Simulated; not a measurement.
**CH8Si2: molecular dynamics**

Aim: follow the molecule's vibrations and see whether its bonds hold. The start is relaxed first. Runs: 150 steps of 0.25 fs under a Langevin thermostat at 100 K; 40 steps of 3 fs under a Nosé-Hoover thermostat at 700 K. SMILES of the start: C[SiH2][SiH3].

Program: an electronic-structure code. Level of theory: RKS BHLYP-D4/6-31G*. These are calculated values, not measurements.

**1. The system as given**

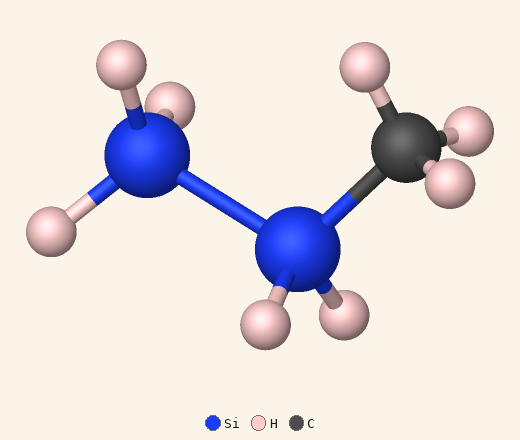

Start, viewed from a chosen angle; silicon blue, hydrogen pink, carbon dark grey.

As a file:

```xyz
11

Si    0.0000    0.0000    0.0000
Si    0.0000    0.0000    2.2200
H    -1.3148   -0.4067    2.7074
H     1.0096   -0.9353    2.7074
H     0.3052    1.3420    2.7074
H     1.3768    0.0000   -0.4862
C    -0.8808    1.5259   -0.6227
H    -1.9334    1.2723   -0.8671
H    -0.8624    2.3106    0.1622
H    -0.3704    1.9025   -1.5336
H    -0.6877   -1.1914   -0.4862
```

**2. Preparing the start**

The input, input.yaml:

```yaml
crystal:
  periodic: [false, false, false]
  atoms:
    - { symbol: Si, position_ang: [0.0, 0.0, 0.0] }
    - { symbol: Si, position_ang: [0.0, 0.0, 2.22] }
    - { symbol: H, position_ang: [-1.3148, -0.4067, 2.7074] }
    - { symbol: H, position_ang: [1.0096, -0.9353, 2.7074] }
    - { symbol: H, position_ang: [0.3052, 1.342, 2.7074] }
    - { symbol: H, position_ang: [1.3768, 0.0, -0.4862] }
    - { symbol: C, position_ang: [-0.8808, 1.5259, -0.6227] }
    - { symbol: H, position_ang: [-1.9334, 1.2723, -0.8671] }
    - { symbol: H, position_ang: [-0.8624, 2.3106, 0.1622] }
    - { symbol: H, position_ang: [-0.3704, 1.9025, -1.5336] }
    - { symbol: H, position_ang: [-0.6877, -1.1914, -0.4862] }
basis:
  gaussian: { orbitals: "6-31G*" }
hamiltonian:
  xc: { name: BHLYP }
  dispersion: d4
relax:
  f_tol: 0.02
  max_steps: 40
```

On the command line:

```console
$ dft run input.yaml --threads 1 --pin off --max-ram 2048MiB --backend cpu --events-out ev --progress --plain --runs-dir out
```

The log of the run (excerpt; [...] marks lines left out):

```text
Warning: RAYON_NUM_THREADS=1 ignored (pool sized by the plan → 1); use --threads N
[...]
Functional definition: BHLYP
[...]
784 factors; integrals over basis functions are off by at most 6.4e-4 eV
[...]
mean field -16920.62514437 eV, -621.8215048441 hartree, gradient 7.1e-5 eV, S^2 0.000000; 0 other end points of the search recorded, 0 dependent functions left out
[...]
reference -16920.62530630 eV, -621.8215107949 hartree; 21, 21 occupied and 48, 48 virtual orbitals, 784 factors
relax step   1: F+E_penalty+E_count = -16920.89525691 eV  Δ(F+E_penalty+E_count) = +0.000e0 eV  max|allowed force component| = 1.114e0 eV/Å  Δτ_max = 0.0000 Å  (21 SCF iters, accepted)
[...]
relax step   3: F+E_penalty+E_count = -16921.09969894 eV  Δ(F+E_penalty+E_count) = -2.268e-2 eV  max|allowed force component| = 2.053e-1 eV/Å  Δτ_max = 0.0969 Å  (26 SCF iters, accepted)
[...]
relax step   5: F+E_penalty+E_count = -16921.09055684 eV  Δ(F+E_penalty+E_count) = +3.233e-2 eV  max|allowed force component| = 4.362e-1 eV/Å  Δτ_max = 0.0583 Å  (26 SCF iters, rejected (line search))
[...]
relax step   7: F+E_penalty+E_count = -16921.13004733 eV  Δ(F+E_penalty+E_count) = -4.876e-3 eV  max|allowed force component| = 1.256e-1 eV/Å  Δτ_max = 0.0975 Å  (25 SCF iters, accepted)
[...]
relax step   8: F+E_penalty+E_count = -16921.13088810 eV  Δ(F+E_penalty+E_count) = -8.408e-4 eV  max|allowed force component| = 1.173e-1 eV/Å  Δτ_max = 0.0795 Å  (26 SCF iters, accepted)
[...]
relax step   9: F+E_penalty+E_count = -16921.13292217 eV  Δ(F+E_penalty+E_count) = -2.034e-3 eV  max|allowed force component| = 4.330e-3 eV/Å  Δτ_max = 0.0232 Å  (22 SCF iters, accepted)
784 factors; integrals over basis functions are off by at most 7.0e-4 eV
mean field -16920.87092193 eV, -621.8305370028 hartree, gradient 6.1e-6 eV, S^2 0.000000; 1 other end points of the search recorded, 0 dependent functions left out
[...]
reference -16920.87108763 eV, -621.8305430919 hartree; 21, 21 occupied and 48, 48 virtual orbitals, 784 factors
Total energy: -16921.13308786 eV, -621.8401714230 hartree
Atom 0 at     0.091145     0.084837    -0.033479 Å, force     0.000364     0.000883     0.000227 eV/Å
Atom 1 at    -0.036655    -0.063612     2.295767 Å, force     0.001763     0.000353     0.004330 eV/Å
Atom 2 at    -1.428327    -0.318801     2.730578 Å, force    -0.000627     0.001952    -0.002081 eV/Å
Atom 3 at     0.815255    -1.157501     2.811061 Å, force    -0.001651    -0.002423    -0.000757 eV/Å
Atom 4 at     0.408710     1.201464     2.922264 Å, force     0.001227    -0.000230     0.000490 eV/Å
Atom 5 at     1.509667     0.244273    -0.428633 Å, force     0.000644     0.001778    -0.000335 eV/Å
Atom 6 at    -0.924601     1.529168    -0.688774 Å, force    -0.000415     0.000069    -0.000587 eV/Å
Atom 7 at    -1.974244     1.419064    -0.427476 Å, force    -0.001018    -0.000652     0.000242 eV/Å
Atom 8 at    -0.574431     2.471269    -0.274013 Å, force     0.000114     0.000177    -0.000483 eV/Å
Atom 9 at    -0.854390     1.593768    -1.771849 Å, force    -0.000769    -0.000963    -0.000337 eV/Å
Atom 10 at    -0.390029    -1.184030    -0.626845 Å, force     0.000366    -0.000944    -0.000709 eV/Å
Dipole moment:    -0.077514     0.117147    -0.110804 e Å
```

Wall time 24 s (1 thread of Intel Xeon Platinum 8375C at 2.90GHz (Ice Lake), shared host); peak memory 0.16 GiB.

Step by step:

```tsv
step	energy from step 1 (eV)	largest force component (eV/Å)
1	0.0000	1.1137
2	-0.1818	0.4440
3	-0.2044	0.2053
4	-0.2276	0.0357
5x	-0.1953	0.4362
6	-0.2299	0.0273
7	-0.2348	0.1256
8	-0.2356	0.1173
9	-0.2377	0.0043
```

Step 1 is the start. 1 step was tried and not accepted (5; marked x where the table lists them).

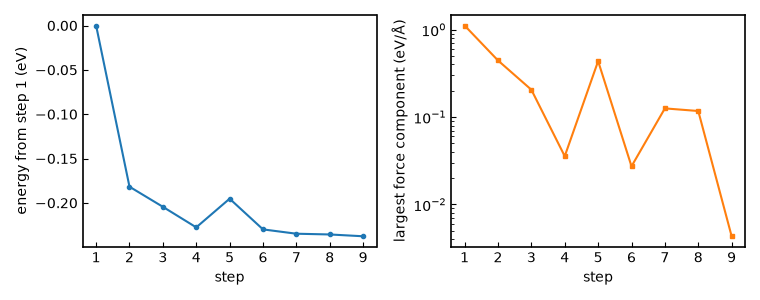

How energy and force went from step to step.

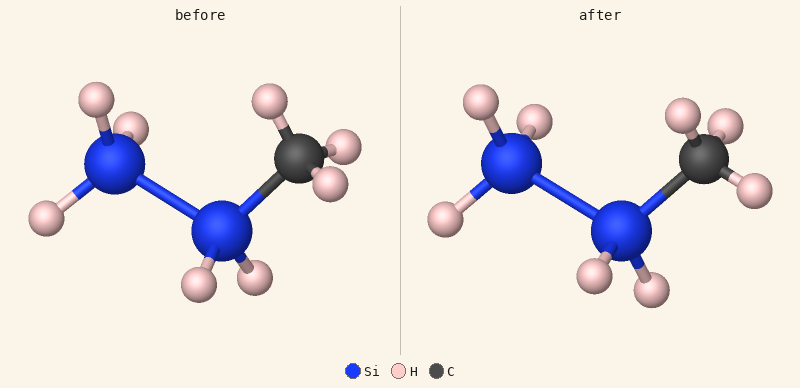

Before and after, at one scale.

After: Bond lengths: Si1–Si2 2.337 Å, Si2–H3 1.480 Å, Si2–H4 1.479 Å, Si2–H5 1.480 Å, Si1–H6 1.481 Å, Si1–C7 1.883 Å, C7–H8 1.087 Å, C7–H9 1.087 Å, C7–H10 1.087 Å, Si1–H11 1.481 Å. Angles (14 of 18 angles, heavy atoms first): Si2–Si1–C7 111.5°, Si1–Si2–H3 110.8°, Si1–Si2–H4 111.3°, Si1–Si2–H5 110.5°, Si2–Si1–H6 109.0°, Si2–Si1–H11 109.1°, H6–Si1–C7 109.9°, C7–Si1–H11 110.0°, Si1–C7–H8 111.1°, Si1–C7–H9 111.0°, Si1–C7–H10 110.9°, H3–Si2–H4 108.2°, H3–Si2–H5 107.8°, H4–Si2–H5 108.1°.

**3. Run 1**

150 steps of 0.25 fs under a Langevin thermostat at 100 K, from the relaxed start. H is given a mass of 3.016 u.

The input, input.yaml:

```yaml
crystal:
  periodic: [false, false, false]
  atoms:
    - { symbol: Si, position_ang: [0.091145, 0.084837, -0.033479] }
    - { symbol: Si, position_ang: [-0.036655, -0.063612, 2.295767] }
    - { symbol: H, position_ang: [-1.428327, -0.318801, 2.730578] }
    - { symbol: H, position_ang: [0.815255, -1.157501, 2.811061] }
    - { symbol: H, position_ang: [0.40871, 1.201464, 2.922264] }
    - { symbol: H, position_ang: [1.509667, 0.244273, -0.428633] }
    - { symbol: C, position_ang: [-0.924601, 1.529168, -0.688774] }
    - { symbol: H, position_ang: [-1.974244, 1.419064, -0.427476] }
    - { symbol: H, position_ang: [-0.574431, 2.471269, -0.274013] }
    - { symbol: H, position_ang: [-0.85439, 1.593768, -1.771849] }
    - { symbol: H, position_ang: [-0.390029, -1.18403, -0.626845] }
basis:
  gaussian: { orbitals: "6-31G*" }
hamiltonian:
  xc: { name: BHLYP }
  dispersion: d4
md:
  timestep: 0.25
  n_steps: 150
  ensemble: nvt_langevin
  temperature: 100.0
  initial_velocities: maxwell_boltzmann
  seed: 751366
  friction: 0.02
  masses: [{ species: H, mass: 3.016 }]
```

On the command line:

```console
$ dft run input.yaml --threads 1 --pin off --max-ram 2048MiB --backend cpu --events-out ev --progress --plain --runs-dir out
```

The log of the run (excerpt; [...] marks lines left out):

```text
Warning: RAYON_NUM_THREADS=1 ignored (pool sized by the plan → 1); use --threads N
[...]
[... 1 set-up line as earlier in the session ...]
[...]
781 factors; integrals over basis functions are off by at most 7.0e-4 eV
[...]
mean field -16920.87092656 eV, -621.8305371727 hartree, gradient 5.7e-5 eV, S^2 0.000000; 0 other end points of the search recorded, 0 dependent functions left out
[...]
reference -16920.87108950 eV, -621.8305431606 hartree; 21, 21 occupied and 48, 48 virtual orbitals, 781 factors
md step     0: t =     0.00 fs  T =    90.9 K  F+E_penalty+E_count = -16921.13292681 eV  E_kin = 0.129260 eV  (21 SCF iters)
[...]
md step    18: t =     4.50 fs  T =    63.5 K  F+E_penalty+E_count = -16921.09201742 eV  E_kin = 0.090347 eV  (18 SCF iters)
[...]
md step    36: t =     9.00 fs  T =    62.2 K  F+E_penalty+E_count = -16921.08194234 eV  E_kin = 0.088441 eV  (20 SCF iters)
[...]
md step    54: t =    13.50 fs  T =    58.4 K  F+E_penalty+E_count = -16921.06787134 eV  E_kin = 0.083026 eV  (21 SCF iters)
[...]
md step    72: t =    18.00 fs  T =    54.1 K  F+E_penalty+E_count = -16921.05090126 eV  E_kin = 0.076892 eV  (18 SCF iters)
md step    73: t =    18.25 fs  T =    57.6 K  F+E_penalty+E_count = -16921.04976748 eV  E_kin = 0.081901 eV  (18 SCF iters)
```

**4. The log goes on: dynamics from the start**

The log, continued (excerpt; [...] marks lines left out):

```text
md step    74: t =    18.50 fs  T =    62.0 K  F+E_penalty+E_count = -16921.04888016 eV  E_kin = 0.088172 eV  (18 SCF iters)
[...]
md step    93: t =    23.25 fs  T =    82.2 K  F+E_penalty+E_count = -16921.05966160 eV  E_kin = 0.116921 eV  (21 SCF iters)
[...]
md step   112: t =    28.00 fs  T =    98.4 K  F+E_penalty+E_count = -16921.05859598 eV  E_kin = 0.139974 eV  (20 SCF iters)
[...]
md step   131: t =    32.75 fs  T =    98.1 K  F+E_penalty+E_count = -16921.07623432 eV  E_kin = 0.139483 eV  (21 SCF iters)
[...]
md step   149: t =    37.25 fs  T =    80.1 K  F+E_penalty+E_count = -16921.05966148 eV  E_kin = 0.113919 eV  (19 SCF iters)
[...]
md step   150: t =    37.50 fs  T =    80.6 K  F+E_penalty+E_count = -16921.05909913 eV  E_kin = 0.114576 eV  (22 SCF iters)
Total energy: -16921.05926439 eV, -621.8374584603 hartree
[...]
Atom 1 at    -0.060258    -0.016482     2.306249 Å, force     0.291523    -0.110662     0.144609 eV/Å
Atom 2 at    -1.401662    -0.375350     2.790670 Å, force    -0.144690    -0.263571    -0.032599 eV/Å
Atom 3 at     0.974568    -0.913280     2.887732 Å, force    -0.220164    -0.060964    -0.104595 eV/Å
Atom 4 at     0.186226     1.292377     2.906761 Å, force     0.142357     0.453541     0.017890 eV/Å
Atom 5 at     1.446203     0.135809    -0.488290 Å, force     0.106064     0.097680     0.070473 eV/Å
Atom 6 at    -0.926108     1.529499    -0.670293 Å, force    -0.613083    -0.728567     0.744636 eV/Å
Atom 7 at    -1.973563     1.499433    -0.329800 Å, force     0.494067     0.070520    -0.147016 eV/Å
Atom 8 at    -0.444406     2.378177    -0.237443 Å, force     0.096671     0.838762     0.145455 eV/Å
Atom 9 at    -0.913832     1.615683    -1.734190 Å, force     0.049639     0.041878    -0.670879 eV/Å
Atom 10 at    -0.462607    -1.232361    -0.554770 Å, force    -0.060938     0.043219     0.020433 eV/Å
Dipole moment:    -0.075041     0.116891    -0.126824 e Å
```

Wall time 5.7 min (1 thread of Intel Xeon Platinum 8375C at 2.90GHz (Ice Lake), shared host); peak memory 0.15 GiB.

**5. The trajectory**

The trajectory, every 8 steps (energies from step 0):

```tsv
time (fs)	T (K)	potential energy change (meV/atom)
0.0	91	0.0
2.0	77	1.3
4.0	70	3.4
6.0	60	4.1
8.0	58	4.3
10.0	59	5.1
12.0	55	5.8
14.0	60	6.0
16.0	59	6.6
18.0	54	7.5
20.0	61	7.8
22.0	74	7.2
24.0	91	6.4
26.0	95	6.9
28.0	98	6.8
30.0	88	6.1
32.0	104	5.3
34.0	96	5.4
36.0	77	6.4
37.5	81	6.7
```

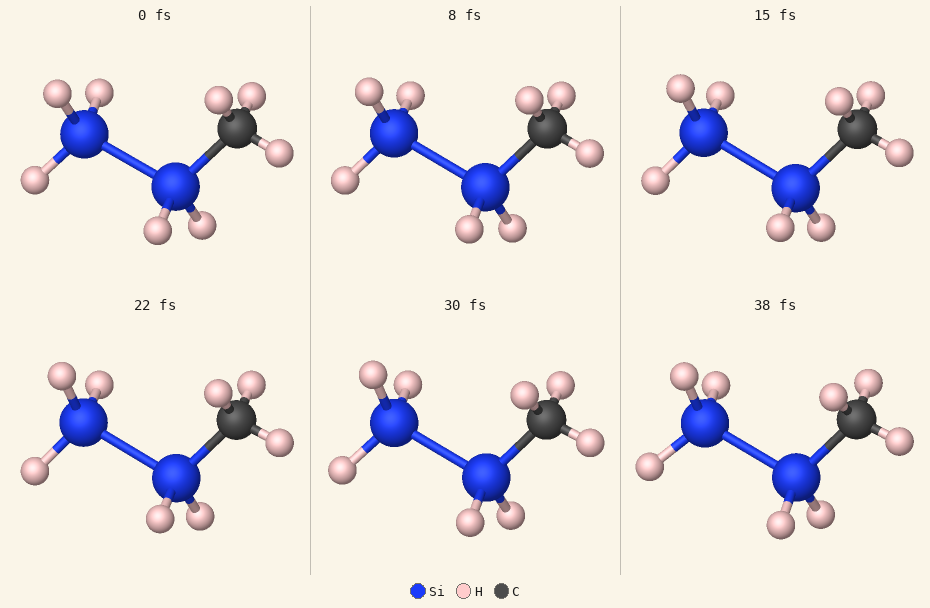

The system at six times, viewed from a chosen angle. Sticks join atoms within a bonding distance in each frame.

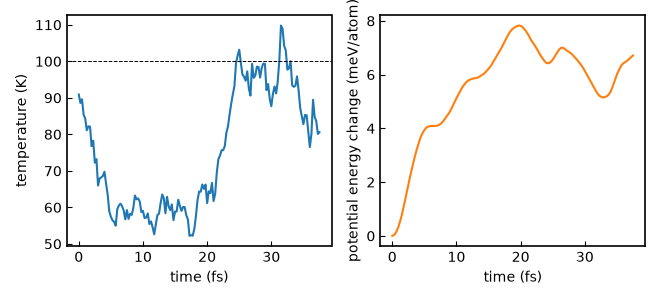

Traces against time; each panel has its own scale. The dashed line is the set temperature.

**6. Frames from the trajectory**

Positions (Å) and forces (eV/Å):

```xyz
11
time_fs=4.8 T=59 dE=0.0423
Si    0.087    0.072   -0.028    0.100   -0.029   -0.383
Si   -0.039   -0.048    2.307    0.017   -0.461   -0.317
H    -1.428   -0.351    2.701   -0.077    0.056    0.093
H     0.820   -1.149    2.808   -0.023    0.115    0.027
H     0.381    1.217    2.917    0.060    0.213    0.144
H     1.505    0.287   -0.446   -0.172   -0.142    0.109
C    -0.919    1.533   -0.694   -0.841   -0.034    0.626
H    -1.996    1.418   -0.420    0.883    0.150   -0.284
H    -0.573    2.488   -0.282   -0.067   -0.335   -0.053
H    -0.848    1.598   -1.770   -0.026   -0.031   -0.223
H    -0.377   -1.227   -0.648    0.144    0.498    0.260
11
time_fs=9.5 T=62 dE=0.0537
Si    0.088    0.058   -0.027   -0.063    0.428   -0.340
Si   -0.043   -0.036    2.317    0.274   -0.360   -0.477
H    -1.420   -0.368    2.690   -0.269    0.023    0.179
H     0.831   -1.137    2.800   -0.034    0.190    0.093
H     0.347    1.253    2.920    0.022   -0.004    0.066
H     1.492    0.322   -0.450   -0.070   -0.237    0.098
C    -0.926    1.534   -0.687    0.140   -0.309   -0.438
H    -1.969    1.434   -0.407   -0.134    0.024   -0.115
H    -0.572    2.480   -0.291    0.121   -0.016    0.160
H    -0.851    1.610   -1.786   -0.136   -0.157    0.531
H    -0.371   -1.234   -0.653    0.148    0.418    0.243
11
time_fs=14.0 T=60 dE=0.0659
Si    0.089    0.046   -0.032   -0.041    1.012    0.167
Si   -0.042   -0.031    2.329    0.011   -0.173   -0.617
H    -1.428   -0.375    2.703   -0.051    0.029    0.121
H     0.846   -1.120    2.793    0.026    0.130    0.201
H     0.312    1.279    2.930    0.040   -0.168    0.002
H     1.481    0.346   -0.452    0.025   -0.299    0.056
C    -0.930    1.518   -0.686    0.698    0.149    0.086
H    -1.958    1.449   -0.399   -0.688   -0.104    0.041
H    -0.561    2.471   -0.290    0.062   -0.328    0.049
H    -0.862    1.602   -1.766   -0.099   -0.146   -0.075
H    -0.364   -1.224   -0.628    0.018   -0.103   -0.031
11
time_fs=18.8 T=64 dE=0.0847
Si    0.083    0.047   -0.038    0.132    1.131    0.690
Si   -0.042   -0.022    2.337   -0.512   -0.235   -0.801
H    -1.442   -0.379    2.724    0.301    0.045    0.008
H     0.866   -1.088    2.786    0.110    0.009    0.299
H     0.265    1.289    2.937    0.154    0.004    0.079
H     1.477    0.342   -0.449    0.044   -0.301    0.012
C    -0.925    1.506   -0.681   -0.559   -0.096    0.623
H    -1.978    1.458   -0.398    0.128   -0.145   -0.062
H    -0.558    2.442   -0.285    0.262    0.151    0.214
H    -0.879    1.595   -1.743    0.032   -0.078   -0.810
H    -0.374   -1.214   -0.593   -0.092   -0.486   -0.251
11
time_fs=23.5 T=85 dE=0.0723
Si    0.071    0.055   -0.040    0.168    0.263    0.715
Si   -0.048   -0.016    2.335   -0.277   -0.075   -0.632
H    -1.442   -0.369    2.737    0.272   -0.067    0.002
H     0.907   -1.057    2.783   -0.084    0.128    0.246
H     0.226    1.309    2.945    0.166   -0.141   -0.020
H     1.475    0.305   -0.452   -0.019   -0.235    0.003
C    -0.923    1.500   -0.669   -0.998   -0.139   -0.721
H    -1.986    1.461   -0.401    0.308   -0.134    0.036
H    -0.542    2.419   -0.280    0.337    0.573    0.330
H    -0.893    1.586   -1.758    0.085   -0.110    0.145
H    -0.406   -1.235   -0.573    0.042   -0.061   -0.105
11
time_fs=28.0 T=98 dE=0.0743
Si    0.061    0.062   -0.035    0.176   -0.502    0.319
Si   -0.054   -0.016    2.326    0.204    0.214   -0.255
H    -1.430   -0.360    2.749    0.055   -0.209    0.034
H     0.949   -1.019    2.800   -0.305    0.224    0.115
H     0.201    1.325    2.944    0.132   -0.335   -0.169
H     1.478    0.250   -0.465   -0.200   -0.132    0.071
C    -0.930    1.501   -0.664    0.107    0.690   -1.177
H    -1.976    1.464   -0.396   -0.202   -0.023    0.241
H    -0.490    2.418   -0.257   -0.244   -0.156   -0.110
H    -0.902    1.589   -1.775    0.101   -0.115    0.845
H    -0.441   -1.249   -0.569    0.176    0.345    0.088
11
time_fs=32.8 T=98 dE=0.0567
Si    0.053    0.062   -0.030   -0.039   -0.565   -0.034
Si   -0.059   -0.016    2.315    0.245    0.229   -0.038
H    -1.419   -0.360    2.770   -0.044   -0.256    0.001
H     0.964   -0.959    2.840   -0.241    0.036    0.030
H     0.192    1.316    2.921    0.126   -0.041   -0.114
H     1.463    0.192   -0.481   -0.077   -0.012    0.089
C    -0.932    1.513   -0.674    0.490    0.500    0.680
H    -1.968    1.475   -0.374   -0.202    0.061    0.192
H    -0.452    2.405   -0.232   -0.492   -0.249   -0.327
H    -0.905    1.603   -1.741    0.119    0.037   -0.577
H    -0.461   -1.240   -0.565    0.116    0.259    0.098
11
time_fs=37.5 T=81 dE=0.0738
Si    0.046    0.057   -0.025   -0.141   -0.382   -0.188
Si   -0.060   -0.017    2.306    0.291   -0.111    0.145
H    -1.402   -0.375    2.791   -0.145   -0.264   -0.033
H     0.975   -0.913    2.888   -0.220   -0.061   -0.105
H     0.186    1.292    2.907    0.142    0.454    0.018
H     1.446    0.136   -0.488    0.106    0.098    0.070
C    -0.926    1.530   -0.670   -0.613   -0.729    0.745
H    -1.974    1.499   -0.330    0.494    0.070   -0.147
H    -0.444    2.378   -0.237    0.097    0.839    0.145
H    -0.914    1.616   -1.734    0.050    0.042   -0.671
H    -0.463   -1.232   -0.555   -0.061    0.043    0.020
```

Reading of run 1. Against a set 100 K the second half averages 87 K with a spread of 13 K; 7 meV/atom has gone into potential energy, and a thermostat that acts over some 50 fs has not made it up in 38 fs. No bond forms or breaks.

**7. Run 2**

40 steps of 3 fs under a Nosé-Hoover thermostat at 700 K, from the relaxed start.

input.yaml: that of step 3 with these lines changed.

```diff
@@ -20,9 +20,8 @@
 md:
-  timestep: 0.25
-  n_steps: 150
-  ensemble: nvt_langevin
-  temperature: 100.0
+  timestep: 3.0
+  n_steps: 40
+  ensemble: nvt_nose_hoover
+  temperature: 700.0
   initial_velocities: maxwell_boltzmann
-  seed: 751366
-  friction: 0.02
-  masses: [{ species: H, mass: 3.016 }]
+  seed: 342902
+  nose_hoover: { tau: 20.0, chain_length: 1 }
```

On the command line:

```console
$ dft run input.yaml --threads 1 --pin off --max-ram 2048MiB --backend cpu --events-out ev --progress --plain --runs-dir out
```

The log of the run (excerpt; [...] marks lines left out):

```text
Warning: RAYON_NUM_THREADS=1 ignored (pool sized by the plan → 1); use --threads N
[...]
[... 1 set-up line as earlier in the session ...]
[...]
781 factors; integrals over basis functions are off by at most 7.0e-4 eV
[...]
mean field -16920.87092656 eV, -621.8305371727 hartree, gradient 5.7e-5 eV, S^2 0.000000; 0 other end points of the search recorded, 0 dependent functions left out
[...]
reference -16920.87108950 eV, -621.8305431606 hartree; 21, 21 occupied and 48, 48 virtual orbitals, 781 factors
md step     0: t =     0.00 fs  T =   700.0 K  F+E_penalty+E_count = -16921.13292681 eV  E_kin = 0.814338 eV  conserved = -16920.31858882 eV  (21 SCF iters)
[...]
md step    10: t =    30.00 fs  T =    61.9 K  F+E_penalty+E_count = -16906.94939869 eV  E_kin = 0.071966 eV  conserved = -16895.82463419 eV  (42 SCF iters, 23 dispersion substeps)
[...]
Atom 1 at    -0.045418    -0.080088     2.319055 Å, force    -0.115848     0.111165    -0.163510 eV/Å
Atom 2 at    -1.450570    -0.184247     2.757113 Å, force    -0.000171     0.000793     0.005485 eV/Å
Atom 3 at     0.677629    -1.309542     2.706372 Å, force     0.004024     0.006484    -0.012002 eV/Å
Atom 4 at     0.586558     1.078602     2.982836 Å, force    -0.001295     0.006389    -0.012410 eV/Å
Atom 5 at     1.589405     0.109366    -0.304125 Å, force     0.012902    -0.030189     0.043056 eV/Å
Atom 6 at    -0.596831     1.567260    -0.878093 Å, force    -0.088521    -0.040486     0.128192 eV/Å
Atom 7 at    -6.455466     1.228118     1.229001 Å, force     0.102133     0.002534    -0.033098 eV/Å
Atom 8 at    -0.600396     2.569959    -0.481563 Å, force     0.034769     0.003056     0.023384 eV/Å
Atom 9 at    -1.012326     1.477367    -1.870552 Å, force    -0.103842     0.006555     0.060966 eV/Å
Atom 10 at    -0.422227    -1.115952    -0.664655 Å, force    -0.001008     0.002789    -0.004231 eV/Å
Dipole moment:     0.839986     0.092851    -0.261765 e Å
```

Wall time 1.8 min (1 thread of Intel Xeon Platinum 8375C at 2.90GHz (Ice Lake), shared host); peak memory 0.15 GiB.

[end of part 1 of 2]
